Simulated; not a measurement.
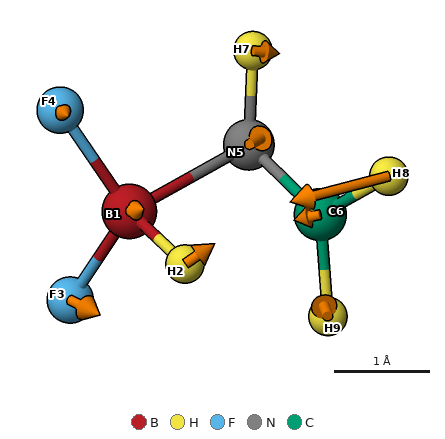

A saddle-point search of CH4BF2N. The starting structure is drawn; orange arrows show the displacements, 20 times their true length. The two geometries are superimposed by the best rigid fit.

The picture is a ball-and-stick view, seen face on.

The reaction that was planned forms B1–N5, H2–C6 and breaks B1–H2 (atoms numbered from 1 in input order).

The calculation used RKS PBE0-D4/def2-TZVP.

Atoms of which element are displaced furthest, and by how much?

Hydrogen: up to 0.058 Å, against 0.026 Å for nitrogen.

What happened in the run?

The search converged after 10 steps with a largest force component of 0.0083 eV/Å and a curvature of −7.11 eV/Å² along the mode that it followed. The atom that moves furthest after the best rigid fit is H8 (0.058 Å). Largest moves by element: H 0.058 Å, N 0.026 Å, F 0.024 Å, C 0.015 Å, B 0.013 Å. Among the contacts that change: B1–N5 1.672 → 1.693 Å, C6–H8 1.103 → 1.093 Å, B1–H2 1.292 → 1.284 Å, N5–H7 1.020 → 1.015 Å. Among the angles between lasting bonds that change: B1–N5–C6 84.0° → 82.0°.

Run time: the run behind this (9 atoms in its input) needed 50 s of wall time on 4 threads (processor not recorded). The program was a development build.
